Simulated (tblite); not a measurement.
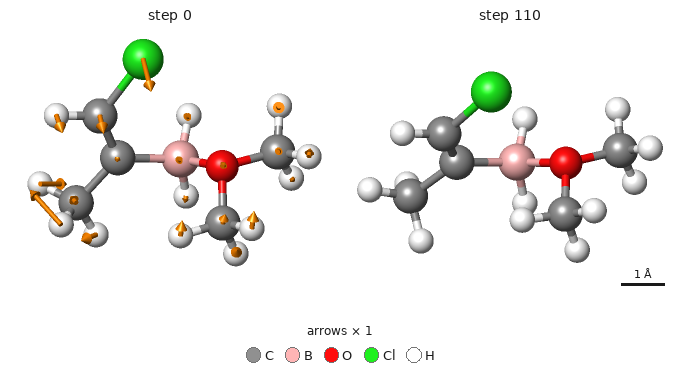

The structure of C$_{5}$H$_{12}$BClO before (left) and after (right) a relaxation, at one scale. The orange arrows give the displacements, at their true length.

A ball-and-stick model, seen face on.

Level of theory: tblite 0.8.0, GFN2-xTB geometry optimisation, gas phase. 

**Describe what moved and what it gained.**

The atom that moves furthest after the best rigid fit is an H atom (1.28 Å). By element the largest moves are H 1.28 Å, Cl 1.03 Å, C 0.53 Å, B 0.19 Å, O 0.17 Å. Near-neighbour distances that change, for instance: B–O 1.519 → 1.642 Å, C–Cl 1.769 → 1.736 Å, C–H 1.119 → 1.088 Å, C–C 1.353 → 1.325 Å. Bond angles that change, for instance: H–B–H 106.8° → 113.7°, O–B–H 110.6° → 104.5°, B–C–C 121.5° → 126.3°. Groups turn about C–C by about 65°, B–C by about 25°. Over 110 geometry steps the energy falls by 45.0 kJ/mol. Cost: 1.5 s on 1 thread of Arm Neoverse N1, with other jobs on the host.
